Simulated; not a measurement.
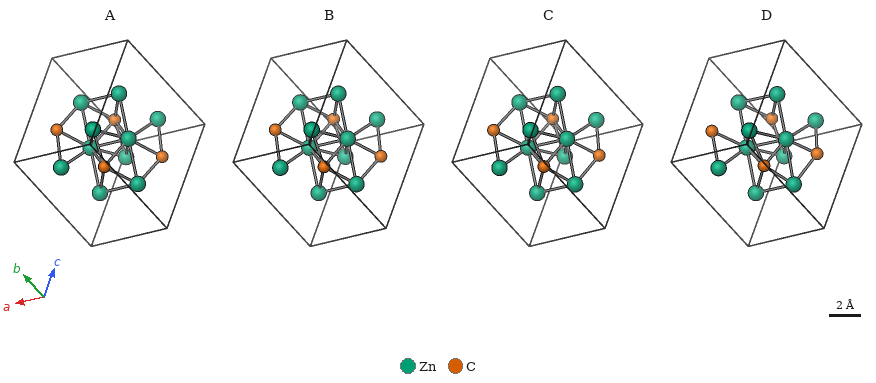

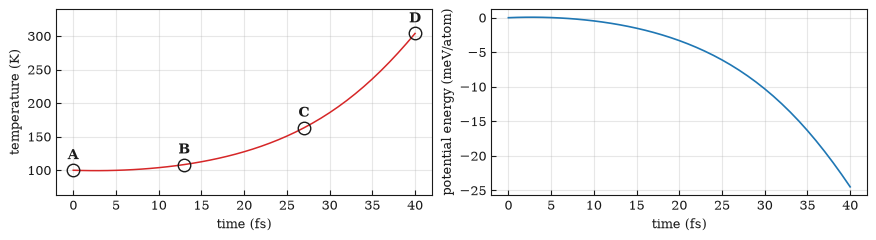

First-principles dynamics of a 14-atom cell of Zn5C2, 40 fs long. Frames (A at 0 fs, B at 13 fs, C at 27 fs, D at 40 fs) and the history of the run. A ball-and-stick model of the simulation cell, seen from a free direction. Bonds to atoms that aren't drawn are left out.

Theory: DFT, PAW plane waves, PBE. Set-up: plane-wave cutoff 420 eV; k-point mesh 4 × 3 × 3; Gaussian smearing 0.1 eV; constant energy (NVE); velocities drawn for 100 K; time step 1 fs.

**What happens in this trajectory?**

In the second half of the run the atoms are, in the root-mean-square, this far from where they began (common drift taken out): C 0.15 Å, Zn 0.07 Å. The run lasts only 40 fs, too short to tell vibration from diffusion. The mean temperature in the second half is 197 K (standard deviation 54 K). It is well above the start because potential energy is released as heat. The potential energy is still drifting at the end, so the run hasn't reached equilibrium. The potential energy in the second half lies on average 11.6 meV per atom below the first frame.

The run took roughly 5 core-minutes on a shared host.
